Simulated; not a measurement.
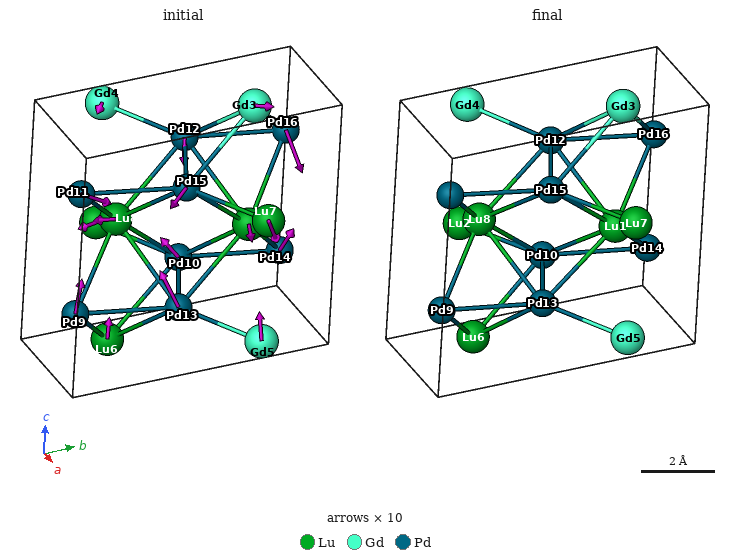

The structure of a crystal of Gd$_{3}$Lu$_{5}$Pd$_{8}$ (a generated structure, set up in P1) before (left) and after (right) a relaxation, at one scale. The purple arrows give the displacements (the part carried along by the change of the cell is left out), magnified 10 times.

The picture is a ball-and-stick view of the cell of the calculation, seen slightly off an axis.

These are results of DFT PBE, scalar-relativistic, plane waves, PAW, not measurements.

Input file:
```yaml
crystal:
  lattice:
    - [1.8565509279, 5.251135009, -4.5287150524]
    - [1.8565509279, 5.251135009, 4.5287150524]
    - [7.4262037116, 0.0, 0.0]
  atoms:
    - { symbol: Lu, position: [0.512439461, 0.7638181028, 0.4348078614] }
    - { symbol: Lu, position: [0.0113695382, 0.2675627033, 0.4305062016] }
    - { symbol: Gd, position: [0.5121300463, 0.7601087911, 0.930856048], spin: 7.0 }
    - { symbol: Gd, position: [0.0116107111, 0.2648112504, 0.9311756582], spin: 7.0 }
    - { symbol: Gd, position: [0.9874352928, 0.7379877869, 0.0674840359], spin: 7.0 }
    - { symbol: Lu, position: [0.4886510738, 0.2358279925, 0.066841671] }
    - { symbol: Lu, position: [0.9905132942, 0.7370457443, 0.5719338204] }
    - { symbol: Lu, position: [0.4892072651, 0.2413866262, 0.5678959383] }
    - { symbol: Pd, position: [0.7865957277, 0.0386858945, 0.2889594097] }
    - { symbol: Pd, position: [0.2892437301, 0.5414138531, 0.29251653] }
    - { symbol: Pd, position: [0.7929616073, 0.0336464145, 0.7928118582] }
    - { symbol: Pd, position: [0.2869687304, 0.5391981397, 0.7940760722] }
    - { symbol: Pd, position: [0.7105182423, 0.4616394518, 0.2042608161] }
    - { symbol: Pd, position: [0.2090960181, 0.9583646612, 0.2086482469] }
    - { symbol: Pd, position: [0.7116940335, 0.4657043852, 0.7035083138] }
    - { symbol: Pd, position: [0.2054025918, 0.9554968749, 0.7114990334] }
basis:
  ecutwfc: 420
kpoints:
  mp_grid: { grid: [4, 4, 4] }
hamiltonian:
  xc: pbe
scf:
  occupations: { method: gaussian, width: 0.05 }
  lower_state_search: "off"
output:
  forces: true
  stress: true
  eigenvalues: true
  populations: true
  hubbard: { sites: [{ species: Gd, l: f }] }
  write_density: true
  write_potential: true
  elf: true
  volumetric_format: npy
magnetization:
  spin_polarized: true
relax:
  adjacent_minimum: "off"
  f_tol: 0.03
  max_steps: 45
  cell: { stress_tol: 0.2 }
```

Command:
```bash
dft run input.yaml --threads 8 --pin off --max-ram 14336MiB --backend cpu --events-out ev --progress --plain --runs-dir out
```

**Summarise the run.**

The run was cut off at its time limit before the relaxation converged, so the last structure is only a point on the way. The atom that moves furthest relative to the cell is Pd16 (0.13 Å along [1 1 −3]). By element the largest moves are Pd 0.13 Å, Lu 0.10 Å, Gd 0.08 Å. The drawn cell changes at constant volume: a 7.178 → 7.173 Å (−0.1 %), b 7.178 → 7.204 Å (+0.4 %), c 7.426 → 7.416 Å (−0.1 %), α 75.0° → 74.9°, β 75.0° → 74.9°, γ 78.2° → 78.0°. Some distances before and after: Gd5–Pd16 2.932 → 3.123 Å, Gd5–Lu7 3.750 → 3.582 Å, Gd5–Pd11 2.939 → 3.079 Å, Gd5–Pd12 2.962 → 3.101 Å. After 1 geometry step the energy has fallen by 5.7 meV per atom. Largest force component: 0.5 eV/Å at the start, 0.37 eV/Å at the end. Pressure: 0.19 GPa at the start and 0.08 GPa at the end. The run took 8.9 min on 8 threads of Arm Neoverse V2, on a shared host, peak memory 5.2 GiB.
